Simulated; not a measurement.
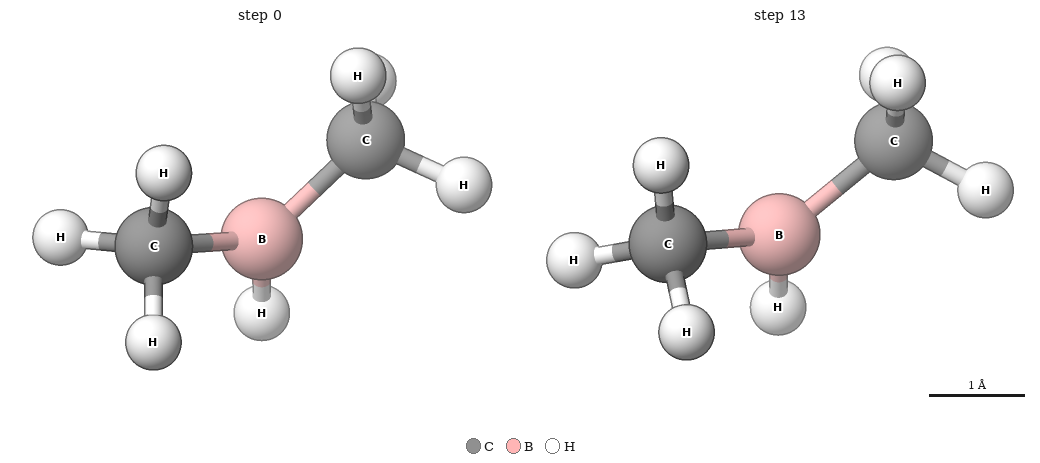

The structure of C2H7B (coarse preliminary run) before (left) and after (right) a relaxation, at one scale.

Style: ball-and-stick. Shown from a free direction.

The start comes from a force field.

These are results of RKS PBE-D4/def2-SVP, not measurements. (force threshold 0.03 eV/Å; at most 200 steps)

Describe what moved and what it gained.

Answer. An H atom moves most after the best rigid fit: 0.27 Å. Largest moves by element: H 0.27 Å, C 0.10 Å, B 0.07 Å. Near-neighbour distances that change, for instance: C–H 1.070 → 1.117 Å, B–H 1.180 → 1.226 Å, B–C 1.523 → 1.567 Å, C–H 1.151 → 1.109 Å. Bond angles that change, for instance: B–C–H 110.8° → 105.0°, C–B–C 120.6° → 124.9°, B–C–H 111.0° → 106.9°. After 10 accepted moves (13 points after the start) the energy has fallen by 18.2 kJ/mol. Largest force component: 2.4 eV/Å at the start, 0.023 eV/Å at the end. The line search rejected the trial steps at points 6, 8, 11 of the run, counted from 0. The forces were under the threshold at step 5 (counted from 0), but the run went on from there. The run took roughly 27 core-seconds on a shared host.
